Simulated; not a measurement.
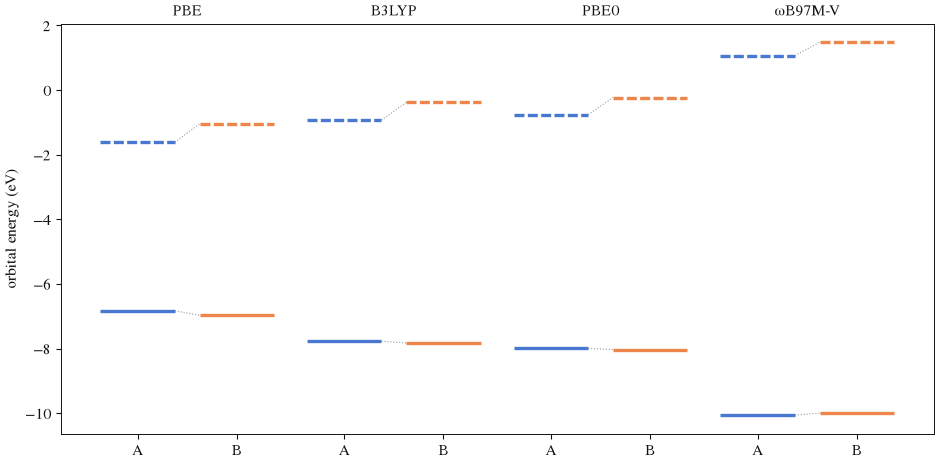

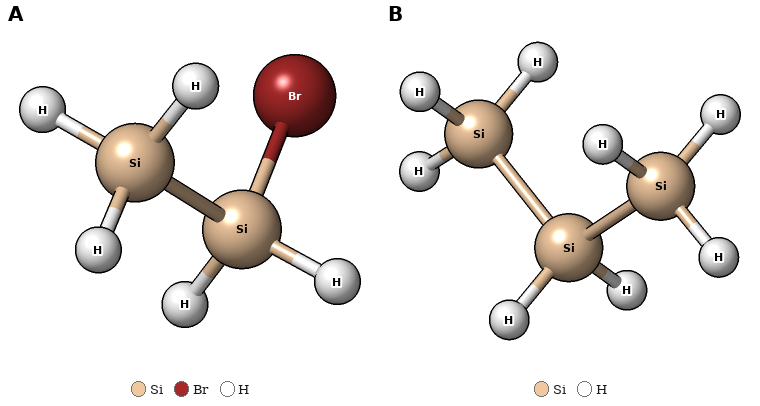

One change: A, Si₂H₅Br (SMILES [SiH3][SiH2]Br), becomes B, Si₃H₈ (SMILES [SiH3][SiH2][SiH3]). Br on Si is replaced by SiH₃. HOMO (solid) and LUMO (dashed) computed in def2-TZVPP at PBE0-D4/def2-TZVP geometries, both minima by their frequencies, gas phase. Empty levels above zero depend strongly on the basis.

**What does the change do to HOMO and LUMO?**

PBE: the HOMO falls by 0.14 eV, the LUMO rises by 0.57 eV, and the separation goes from 5.21 to 5.93 eV. B3LYP: the HOMO falls by 0.05 eV, the LUMO rises by 0.55 eV, and the separation goes from 6.84 to 7.45 eV. PBE0: the HOMO falls by 0.04 eV, the LUMO rises by 0.52 eV, and the separation goes from 7.24 to 7.80 eV. ωB97M-V: the HOMO rises by 0.06 eV, the LUMO rises by 0.41 eV, and the separation goes from 11.13 to 11.48 eV.

**Do the functionals agree on the effect?**

Not on every direction; the HOMO shift lies between −0.14 and 0.06 eV and the LUMO shift between 0.41 and 0.57 eV, while the separations themselves differ by up to 5.9 eV between functionals.
